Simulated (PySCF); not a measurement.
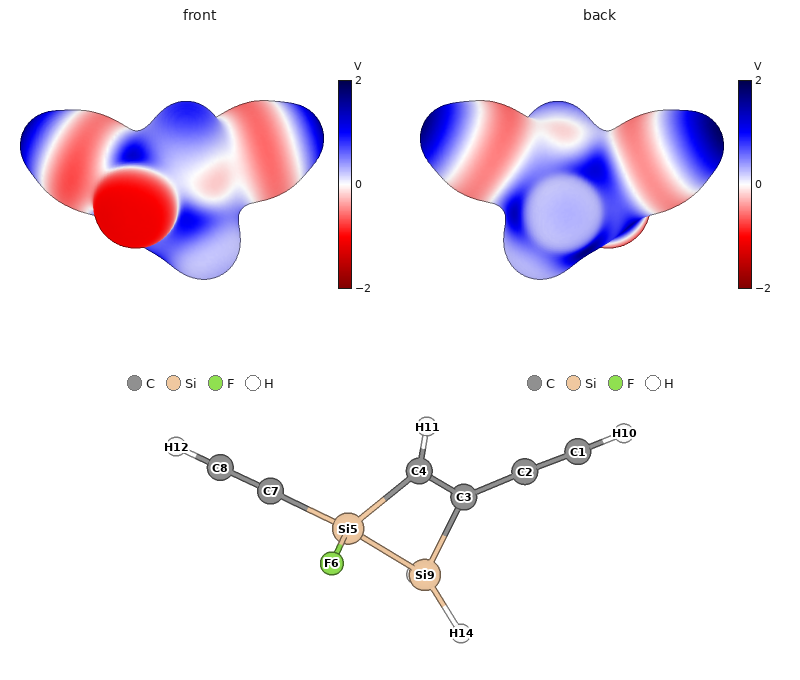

C6H5FSi2. The electrostatic potential painted on the density surface at 0.002 e/bohr³, seen from the front and from behind; red is negative and blue positive. The bare structure is drawn below in the same view.

Geometry: GFN2-xTB.

Theory: PySCF, CAM-B3LYP/def2-SVPD, SCF density, gas phase.

```yaml
atoms:
  - { symbol: C, position_ang: [-3.5069, -0.1676, 1.1628] }
  - { symbol: C, position_ang: [-2.4284, -0.0569, 0.6390] }
  - { symbol: C, position_ang: [-1.1889, 0.0251, 0.0019] }
  - { symbol: C, position_ang: [-0.2653, 0.9977, 0.1819] }
  - { symbol: Si, position_ang: [1.1670, 0.4914, -0.9533] }
  - { symbol: F, position_ang: [1.4550, 1.5699, -2.1389] }
  - { symbol: C, position_ang: [2.8071, 0.3190, -0.1177] }
  - { symbol: C, position_ang: [3.8686, 0.1619, 0.4241] }
  - { symbol: Si, position_ang: [-0.4265, -1.1711, -1.2979] }
  - { symbol: H, position_ang: [-4.4425, -0.2472, 1.6306] }
  - { symbol: H, position_ang: [-0.3990, 1.8311, 0.8571] }
  - { symbol: H, position_ang: [4.8010, 0.0442, 0.8973] }
  - { symbol: H, position_ang: [-0.2207, -2.5305, -0.7861] }
  - { symbol: H, position_ang: [-1.2211, -1.2674, -2.5281] }
```

**Where is the surface potential most negative and most positive?**

The most negative region (about −1.1 V) lies over F6, the most positive (about +1.8 V) over H12.

**How polar is the molecule by this calculation?**

Its dipole moment is 1.88 D.

The TDDFT CAM-B3LYP/def2-SVPD run behind this (14 atoms in its input) took 2.1 min of wall time on one thread of Arm Neoverse N1, with a peak memory of 1.1 GiB. The host was shared, so the time is rough.
